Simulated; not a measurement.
**Geometry relaxation of C₅H₁₀O**

C₅H₁₀O (tetrahydropyran), computed with B3LYP/6-31G*, RKS.

The geometry comes from this level: PBE0-D4/def2-TZVP. Figures and captions count atoms from 1; the log counts them from 0 in places.

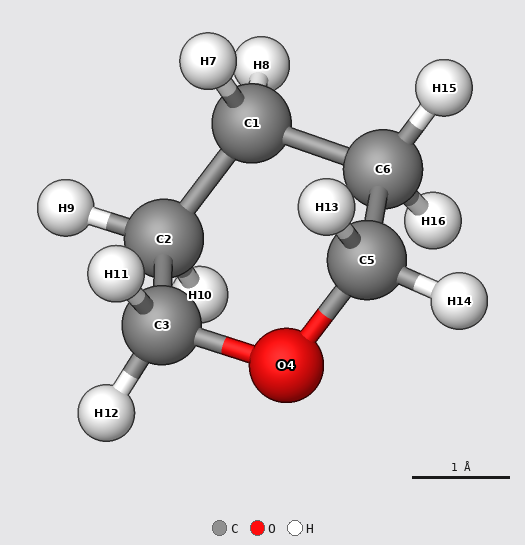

*The input geometry (ball-and-stick view, seen at a tilt; atoms are numbered from 1 in the order of the input).*

Bond lengths as drawn: C–C 1.52 Å, C–H 1.09 to 1.10 Å and C–O 1.41 Å.

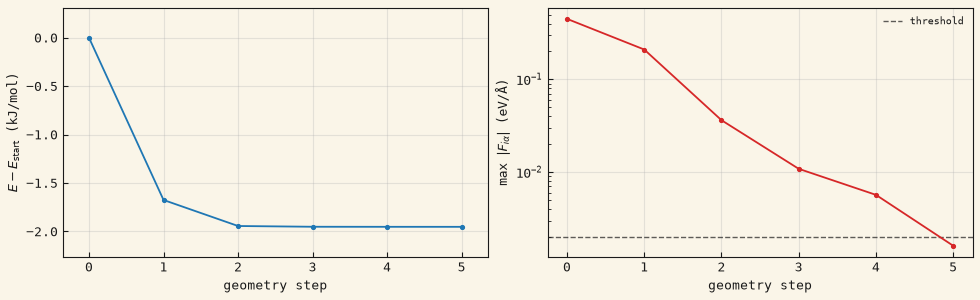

*Progress of the relaxation, step by step (the first geometry is step 0 here and step 1 in the log).*

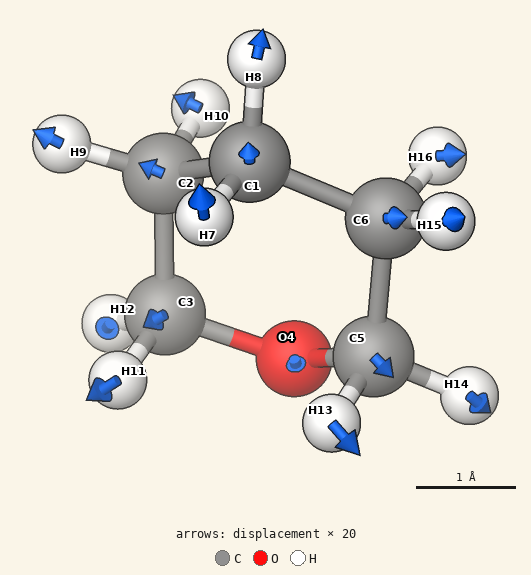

*The starting structure with the displacements as blue arrows, magnified 20 times (ball-and-stick view, seen at a tilt). The two geometries are laid on each other by the best rigid fit.*

The largest moves after the best rigid fit, 0.023 Å, are those of H7, H11 and H13. By element the largest moves are H 0.023 Å, C 0.015 Å, O 0.011 Å. Distances before and after: C1–C2 1.523 → 1.537 Å, C2–C3 1.518 → 1.531 Å, C3–O4 1.409 → 1.423 Å. After 5 geometry steps the energy has fallen by 1.95 kJ/mol. Largest force component: 0.45 eV/Å at the start, 0.0016 eV/Å at the end. (Atoms are counted from 1 in the order of the input.)

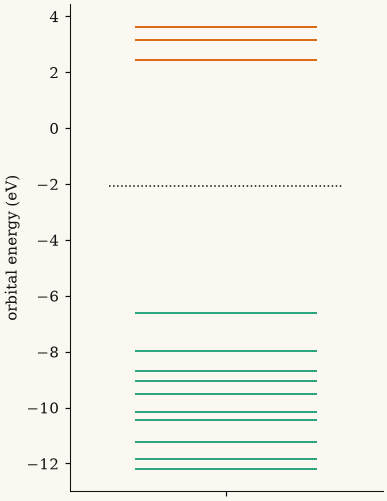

*Orbital energies near the frontier; the dotted line parts filled from empty levels, and levels within 0.02 eV of each other stand side by side.*

Highest filled −6.60 eV, lowest empty 2.45 eV, 9.05 eV apart.

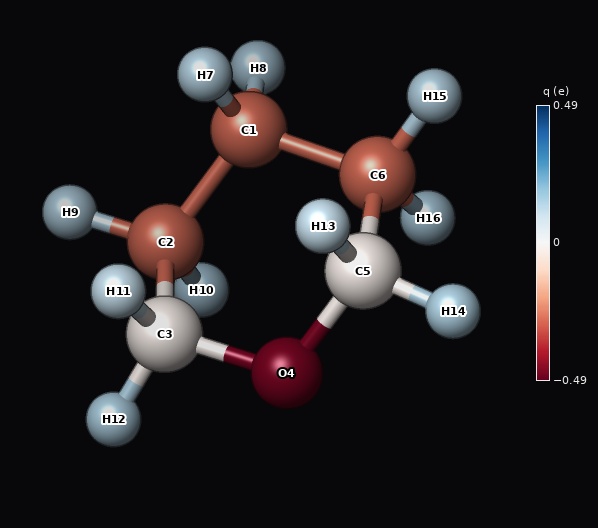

*Mulliken charges, as the colour of each atom (ball-and-stick view, seen at a tilt; atoms are numbered from 1 in the order of the input).*

By element: C −0.27 to −0.03, O −0.47 and H +0.11 to +0.14 e.

The input that produced these results follows, with the program's output.

### The input
```yaml
crystal:
  periodic: [false, false, false]
  atoms:
    - {symbol: C, position_ang: [-0.135890, 0.977550, 0.755900]}
    - {symbol: C, position_ang: [-1.307710, 0.402510, -0.028210]}
    - {symbol: C, position_ang: [-1.037740, -1.048650, -0.381040]}
    - {symbol: O, position_ang: [0.169440, -1.202150, -1.092230]}
    - {symbol: C, position_ang: [1.278580, -0.752330, -0.347840]}
    - {symbol: C, position_ang: [1.164570, 0.718780, 0.007220]}
    - {symbol: H, position_ang: [-0.088090, 0.493660, 1.739630]}
    - {symbol: H, position_ang: [-0.275260, 2.046560, 0.938130]}
    - {symbol: H, position_ang: [-2.238200, 0.474570, 0.543310]}
    - {symbol: H, position_ang: [-1.449450, 0.969920, -0.954400]}
    - {symbol: H, position_ang: [-1.003230, -1.654520, 0.540250]}
    - {symbol: H, position_ang: [-1.823930, -1.456200, -1.019980]}
    - {symbol: H, position_ang: [1.371700, -1.350700, 0.574290]}
    - {symbol: H, position_ang: [2.159730, -0.946580, -0.962880]}
    - {symbol: H, position_ang: [2.030470, 1.020640, 0.604490]}
    - {symbol: H, position_ang: [1.185000, 1.306940, -0.916650]}
basis:
  gaussian: {orbitals: "6-31G*"}
hamiltonian: {xc: {name: B3LYP}}
relax: {f_tol: 0.002}
output: {orbitals: {seedname: orbitals}}
```

Command:
```bash
dft run job.yaml --threads 4 --pin off --max-ram 12180MiB --events-out events.jsonl --progress --plain --runs-dir runs
```

### The program's output
```
The last accepted step is kept in runs//last_step.txt (removed where the run ends without a failure and the disk answers)
Functional definition: B3LYP
  name "B3LYP"
  parameter a0 = 0.2
  parameter ax = 0.72
  parameter ac = 0.81
  exchange = (1 - a0 - ax)*slater_x + ax*b88_x + a0*exact_x
  correlation = (1 - ac)*vwn_rpa_c + ac*lyp_c
1311 factors; integrals over basis functions are off by at most 3.6e-4 eV
mean field evaluation 1: about -7387.4955 eV, gradient 5.7e1 eV
mean field evaluation 2: about -7383.5343 eV, gradient 7.2e1 eV
mean field evaluation 4: about -7395.2126 eV, gradient 3.2e0 eV
mean field evaluation 8: about -7395.2355 eV, gradient 2.7e-2 eV
mean field -7395.23554707 eV, -271.7698936843 hartree, gradient 3.4e-5 eV, S^2 0.000000; 0 other end points of the search recorded, 0 dependent functions left out
the calculation of the forces begins
reference -7395.23575152 eV, -271.7699011974 hartree; 24, 24 occupied and 86, 86 virtual orbitals, 1311 factors
relax step   1: F+E_penalty+E_count = -7395.23554707 eV  Δ(F+E_penalty+E_count) = +0.000e0 eV  max|allowed force component| = 4.490e-1 eV/Å  Δτ_max = 0.0000 Å  (24 SCF iters, accepted)
these checks for a lower state are left out or cut short: starts, cluster_reference, orbital_swaps, neighbouring_geometries, increment
1311 factors; integrals over basis functions are off by at most 3.6e-4 eV
mean field evaluation 16: about -7395.2453 eV, gradient 9.5e-1 eV
mean field -7395.25290495 eV, -271.7705315743 hartree, gradient 7.7e-6 eV, S^2 0.000000; 0 other end points of the search recorded, 0 dependent functions left out
the calculation of the forces begins
reference -7395.25311005 eV, -271.7705391116 hartree; 24, 24 occupied and 86, 86 virtual orbitals, 1311 factors
relax step   2: F+E_penalty+E_count = -7395.25290495 eV  Δ(F+E_penalty+E_count) = -1.736e-2 eV  max|allowed force component| = 2.097e-1 eV/Å  Δτ_max = 0.0176 Å  (27 SCF iters, accepted)
these checks for a lower state are left out or cut short: starts, cluster_reference, orbital_swaps, neighbouring_geometries, increment
1311 factors; integrals over basis functions are off by at most 3.7e-4 eV
mean field -7395.25568976 eV, -271.7706339144 hartree, gradient 6.8e-6 eV, S^2 0.000000; 0 other end points of the search recorded, 0 dependent functions left out
the calculation of the forces begins
reference -7395.25589506 eV, -271.7706414589 hartree; 24, 24 occupied and 86, 86 virtual orbitals, 1311 factors
relax step   3: F+E_penalty+E_count = -7395.25568976 eV  Δ(F+E_penalty+E_count) = -2.785e-3 eV  max|allowed force component| = 3.626e-2 eV/Å  Δτ_max = 0.0069 Å  (23 SCF iters, accepted)
these checks for a lower state are left out or cut short: starts, cluster_reference, orbital_swaps, neighbouring_geometries, increment
1311 factors; integrals over basis functions are off by at most 3.7e-4 eV
mean field evaluation 32: about -7395.2558 eV, gradient 7.8e-5 eV
mean field -7395.25577046 eV, -271.7706368801 hartree, gradient 7.8e-5 eV, S^2 0.000000; 0 other end points of the search recorded, 0 dependent functions left out
the calculation of the forces begins
reference -7395.25597571 eV, -271.7706444229 hartree; 24, 24 occupied and 86, 86 virtual orbitals, 1311 factors
relax step   4: F+E_penalty+E_count = -7395.25577046 eV  Δ(F+E_penalty+E_count) = -8.070e-5 eV  max|allowed force component| = 1.084e-2 eV/Å  Δτ_max = 0.0016 Å  (19 SCF iters, accepted)
these checks for a lower state are left out or cut short: starts, cluster_reference, orbital_swaps, neighbouring_geometries, increment
1311 factors; integrals over basis functions are off by at most 3.7e-4 eV
mean field -7395.25577601 eV, -271.7706370839 hartree, gradient 6.1e-5 eV, S^2 0.000000; 0 other end points of the search recorded, 0 dependent functions left out
the calculation of the forces begins
reference -7395.25598122 eV, -271.7706446253 hartree; 24, 24 occupied and 86, 86 virtual orbitals, 1311 factors
relax step   5: F+E_penalty+E_count = -7395.25577601 eV  Δ(F+E_penalty+E_count) = -5.546e-6 eV  max|allowed force component| = 5.677e-3 eV/Å  Δτ_max = 0.0018 Å  (19 SCF iters, accepted)
these checks for a lower state are left out or cut short: starts, cluster_reference, orbital_swaps, neighbouring_geometries, increment
1311 factors; integrals over basis functions are off by at most 3.7e-4 eV
mean field -7395.25577834 eV, -271.7706371694 hartree, gradient 2.7e-5 eV, S^2 0.000000; 0 other end points of the search recorded, 0 dependent functions left out
the calculation of the forces begins
reference -7395.25598356 eV, -271.7706447112 hartree; 24, 24 occupied and 86, 86 virtual orbitals, 1311 factors
relax step   6: F+E_penalty+E_count = -7395.25577834 eV  Δ(F+E_penalty+E_count) = -2.326e-6 eV  max|allowed force component| = 1.605e-3 eV/Å  Δτ_max = 0.0008 Å  (19 SCF iters, accepted)
1311 factors; integrals over basis functions are off by at most 3.7e-4 eV
mean field -7395.25577834 eV, -271.7706371694 hartree, gradient 2.7e-5 eV, S^2 0.000000; 1 other end points of the search recorded, 0 dependent functions left out
the calculation of the forces begins
reference -7395.25598356 eV, -271.7706447112 hartree; 24, 24 occupied and 86, 86 virtual orbitals, 1311 factors
Total energy: -7395.25598356 eV, -271.7706447112 hartree
Atom 0 at    -0.137366     0.988467     0.761443 Å, force    -0.000091     0.000577     0.001229 eV/Å
Atom 1 at    -1.321470     0.404267    -0.025120 Å, force     0.000445     0.000526    -0.001593 eV/Å
Atom 2 at    -1.048595    -1.059395    -0.383009 Å, force     0.000816    -0.001162     0.000754 eV/Å
Atom 3 at     0.170554    -1.209911    -1.100583 Å, force    -0.000181     0.001457    -0.000493 eV/Å
Atom 4 at     1.291840    -0.759991    -0.349464 Å, force    -0.000518    -0.001333     0.000734 eV/Å
Atom 5 at     1.177349     0.723933     0.010695 Å, force    -0.000517     0.000403    -0.001605 eV/Å
Atom 6 at    -0.090639     0.512209     1.752143 Å, force    -0.000017     0.000136    -0.000027 eV/Å
Atom 7 at    -0.277234     2.062375     0.934938 Å, force     0.000099    -0.000782     0.000045 eV/Å
Atom 8 at    -2.252797     0.478476     0.551428 Å, force     0.000549     0.000083     0.000024 eV/Å
Atom 9 at    -1.465922     0.971923    -0.953923 Å, force     0.000076     0.000259     0.000240 eV/Å
Atom 10 at    -1.018558    -1.670819     0.537312 Å, force    -0.000339    -0.000192     0.000111 eV/Å
Atom 11 at    -1.831369    -1.465928    -1.031179 Å, force    -0.000479    -0.000084     0.000100 eV/Å
Atom 12 at     1.390716    -1.362608     0.571844 Å, force     0.000374    -0.000101     0.000120 eV/Å
Atom 13 at     2.169690    -0.954086    -0.973833 Å, force     0.000482     0.000040     0.000116 eV/Å
Atom 14 at     2.043379     1.028072     0.613004 Å, force    -0.000553    -0.000058     0.000009 eV/Å
Atom 15 at     1.200412     1.313018    -0.915707 Å, force    -0.000145     0.000231     0.000236 eV/Å
Dipole moment:    -0.024544     0.164791     0.241581 e Å
```

### Trajectory as extended XYZ (Å, eV, eV/Å), 6 frames, from step=1 to step=6
```
16
Properties=species:S:1:pos:R:3:forces:R:3 step=1 energy=-7395.23555
C    -0.1359    0.9776    0.7559   -0.0258   0.1765   0.2282
C    -1.3077    0.4025   -0.0282   -0.2772   0.1409  -0.0346
C    -1.0377   -1.0487   -0.3810   -0.2561  -0.2471   0.0661
O     0.1694   -1.2022   -1.0922    0.0292  -0.1770  -0.4490
C     1.2786   -0.7523   -0.3478    0.3080  -0.1749   0.0741
C     1.1646    0.7188    0.0072    0.2335   0.2064  -0.0273
H    -0.0881    0.4937    1.7396    0.0025  -0.0311   0.1077
H    -0.2753    2.0466    0.9381   -0.0159   0.1207   0.0361
H    -2.2382    0.4746    0.5433   -0.1148   0.0263   0.0555
H    -1.4494    0.9699   -0.9544   -0.0229   0.0557  -0.0859
H    -1.0032   -1.6545    0.5403   -0.0335  -0.0639   0.0852
H    -1.8239   -1.4562   -1.0200   -0.0706  -0.0563  -0.0590
H     1.3717   -1.3507    0.5743    0.0461  -0.0537   0.0864
H     2.1597   -0.9466   -0.9629    0.0841  -0.0366  -0.0568
H     2.0305    1.0206    0.6045    0.1029   0.0542   0.0586
H     1.1850    1.3069   -0.9166    0.0106   0.0599  -0.0853
16
Properties=species:S:1:pos:R:3:forces:R:3 step=2 energy=-7395.25291
C    -0.1369    0.9854    0.7586   -0.0074   0.0423   0.1422
C    -1.3169    0.4031   -0.0254   -0.1116   0.0805  -0.0609
C    -1.0448   -1.0556   -0.3835   -0.1243  -0.1108   0.0934
O     0.1702   -1.2078   -1.0959    0.0123  -0.0720  -0.2097
C     1.2872   -0.7572   -0.3501    0.1455  -0.0763   0.0972
C     1.1732    0.7216    0.0103    0.0893   0.1063  -0.0581
H    -0.0899    0.5067    1.7475    0.0009  -0.0103   0.0278
H    -0.2767    2.0575    0.9380   -0.0039   0.0318  -0.0077
H    -2.2495    0.4772    0.5474   -0.0197   0.0022   0.0258
H    -1.4610    0.9711   -0.9534   -0.0035   0.0147  -0.0239
H    -1.0166   -1.6657    0.5378    0.0005  -0.0115   0.0146
H    -1.8299   -1.4633   -1.0273   -0.0060  -0.0047  -0.0290
H     1.3875   -1.3582    0.5723    0.0020  -0.0113   0.0146
H     2.1675   -0.9519   -0.9700    0.0078  -0.0029  -0.0288
H     2.0406    1.0260    0.6089    0.0178   0.0070   0.0264
H     1.1958    1.3110   -0.9154    0.0004   0.0151  -0.0238
16
Properties=species:S:1:pos:R:3:forces:R:3 step=3 energy=-7395.25569
C    -0.1373    0.9877    0.7619   -0.0020   0.0151   0.0084
C    -1.3209    0.4046   -0.0258   -0.0136  -0.0005   0.0019
C    -1.0482   -1.0595   -0.3829   -0.0363  -0.0041   0.0202
O     0.1706   -1.2104   -1.0989    0.0028  -0.0188  -0.0302
C     1.2915   -0.7602   -0.3494    0.0355   0.0050   0.0212
C     1.1768    0.7241    0.0100    0.0132   0.0030   0.0023
H    -0.0905    0.5108    1.7528    0.0003  -0.0004  -0.0149
H    -0.2771    2.0615    0.9370    0.0004  -0.0027  -0.0036
H    -2.2530    0.4794    0.5497    0.0036  -0.0023   0.0014
H    -1.4651    0.9728   -0.9547    0.0079  -0.0084   0.0085
H    -1.0206   -1.6714    0.5379    0.0062   0.0129  -0.0105
H    -1.8315   -1.4657   -1.0311    0.0076   0.0027  -0.0018
H     1.3928   -1.3626    0.5724   -0.0090   0.0110  -0.0107
H     2.1697   -0.9539   -0.9737   -0.0080   0.0007  -0.0020
H     2.0434    1.0290    0.6113   -0.0030  -0.0031   0.0013
H     1.1994    1.3137   -0.9165   -0.0058  -0.0101   0.0083
16
Properties=species:S:1:pos:R:3:forces:R:3 step=4 energy=-7395.25577
C    -0.1374    0.9885    0.7615    0.0004  -0.0035   0.0057
C    -1.3214    0.4043   -0.0252    0.0006   0.0012  -0.0065
C    -1.0487   -1.0595   -0.3831   -0.0065   0.0009   0.0107
O     0.1706   -1.2104   -1.1000    0.0003  -0.0015  -0.0062
C     1.2919   -0.7601   -0.3496    0.0058   0.0024   0.0108
C     1.1773    0.7240    0.0106   -0.0007   0.0011  -0.0065
H    -0.0906    0.5117    1.7521   -0.0001   0.0011  -0.0011
H    -0.2772    2.0623    0.9357    0.0003  -0.0023  -0.0020
H    -2.2530    0.4788    0.5510    0.0024  -0.0007   0.0000
H    -1.4655    0.9721   -0.9541   -0.0001  -0.0008   0.0014
H    -1.0197   -1.6708    0.5375    0.0026   0.0011  -0.0038
H    -1.8315   -1.4659   -1.0314    0.0030   0.0016   0.0001
H     1.3918   -1.3623    0.5721   -0.0027   0.0004  -0.0039
H     2.1699   -0.9540   -0.9740   -0.0033   0.0008   0.0000
H     2.0436    1.0284    0.6126   -0.0022  -0.0012  -0.0001
H     1.2000    1.3131   -0.9159    0.0003  -0.0007   0.0014
16
Properties=species:S:1:pos:R:3:forces:R:3 step=5 energy=-7395.25578
C    -0.1374    0.9886    0.7615    0.0002  -0.0009  -0.0028
C    -1.3214    0.4043   -0.0252   -0.0003  -0.0016   0.0027
C    -1.0484   -1.0594   -0.3830   -0.0021   0.0003  -0.0032
O     0.1705   -1.2094   -1.1013    0.0001  -0.0016   0.0057
C     1.2916   -0.7601   -0.3495    0.0021   0.0008  -0.0032
C     1.1773    0.7239    0.0106    0.0006  -0.0015   0.0027
H    -0.0907    0.5125    1.7523    0.0001  -0.0008   0.0006
H    -0.2772    2.0624    0.9347   -0.0002   0.0018   0.0006
H    -2.2526    0.4783    0.5514   -0.0009   0.0007   0.0005
H    -1.4659    0.9719   -0.9539    0.0002   0.0003  -0.0010
H    -1.0179   -1.6709    0.5373    0.0009   0.0009  -0.0008
H    -1.8316   -1.4660   -1.0307    0.0014   0.0002  -0.0002
H     1.3901   -1.3629    0.5718   -0.0011   0.0006  -0.0008
H     2.1699   -0.9541   -0.9734   -0.0014  -0.0002  -0.0003
H     2.0433    1.0278    0.6130    0.0007   0.0009   0.0005
H     1.2004    1.3130   -0.9157   -0.0002   0.0002  -0.0010
16
Properties=species:S:1:pos:R:3:forces:R:3 step=6 energy=-7395.25578
C    -0.1374    0.9885    0.7614   -0.0001   0.0006   0.0012
C    -1.3215    0.4043   -0.0251    0.0004   0.0005  -0.0016
C    -1.0486   -1.0594   -0.3830    0.0008  -0.0012   0.0008
O     0.1706   -1.2099   -1.1006   -0.0002   0.0015  -0.0005
C     1.2918   -0.7600   -0.3495   -0.0005  -0.0013   0.0007
C     1.1773    0.7239    0.0107   -0.0005   0.0004  -0.0016
H    -0.0906    0.5122    1.7521    0.0000   0.0001   0.0000
H    -0.2772    2.0624    0.9349    0.0001  -0.0008   0.0000
H    -2.2528    0.4785    0.5514    0.0005   0.0001   0.0000
H    -1.4659    0.9719   -0.9539    0.0001   0.0003   0.0002
H    -1.0186   -1.6708    0.5373   -0.0003  -0.0002   0.0001
H    -1.8314   -1.4659   -1.0312   -0.0005  -0.0001   0.0001
H     1.3907   -1.3626    0.5718    0.0004  -0.0001   0.0001
H     2.1697   -0.9541   -0.9738    0.0005   0.0000   0.0001
H     2.0434    1.0281    0.6130   -0.0006  -0.0001   0.0000
H     1.2004    1.3130   -0.9157   -0.0001   0.0002   0.0002
```

### Results in brief

```tsv
quantity	value
outcome	converged
total energy	−271.770645 hartree
basis functions	110
largest force	0.002 eV/Å
SCF solution under orbital rotations	stable
HOMO	−6.60 eV
LUMO	2.45 eV
dipole moment	1.41 D
hardware	4 threads of Intel Xeon (Sapphire Rapids), 64 GiB of memory available, shared host
wall time	11 s (CPU time 36 s)
peak memory	0.28 GiB
```
